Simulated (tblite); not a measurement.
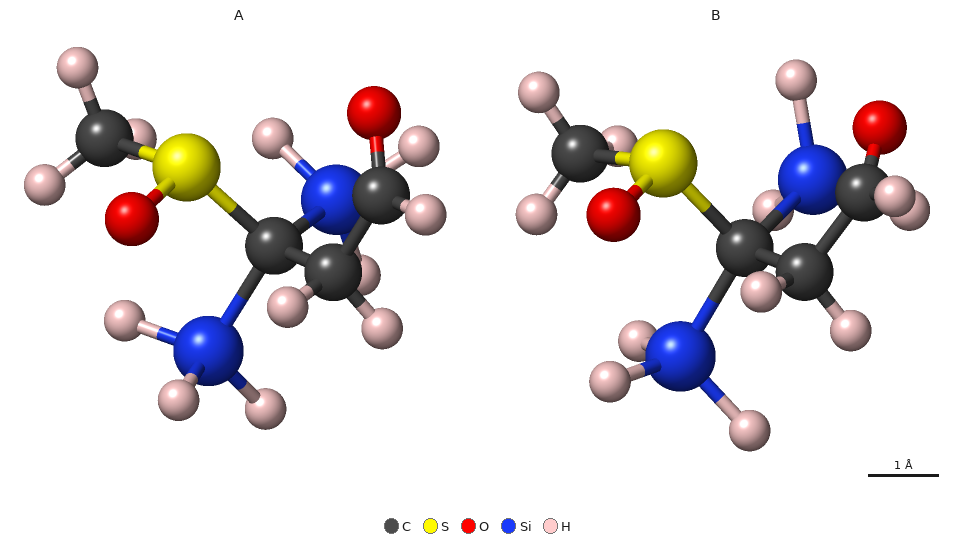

Two geometries of C₄H₁₂O₂SSi₂, drawn at one scale. One is the start of a relaxation, the other its converged end. A ball-and-stick model, seen at a tilt.

These are results of tblite 0.8.0, GFN2-xTB geometry optimisation, gas phase, not measurements. 

Which one is relaxed?

Structure B is the relaxed one. The energy falls by 0.964 eV in 151 geometry steps. The largest move after the best rigid fit is that of an H atom, 1.45 Å. By element the largest moves are H 1.45 Å, O 0.78 Å, Si 0.32 Å, C 0.28 Å, S 0.13 Å. Some distances before and after: O–Si 3.258 → 2.512 Å, C–Si 1.843 → 1.914 Å, O–S 1.536 → 1.472 Å, C–S 1.796 → 1.847 Å. Among the angles between lasting bonds that change: C–S–C 112.2° → 99.6°, Si–C–Si 107.8° → 118.6°, H–Si–H 107.0° → 117.2°. Among other motions, groups turn about C–Si by about 50°, C–Si by about 35°.

Run time: the GFN2-xTB geometry optimisation behind this (21 atoms in its input) took 3 s of wall time on one thread of Arm Neoverse N1, with a peak memory of 0.18 GiB. The host was shared with other jobs.
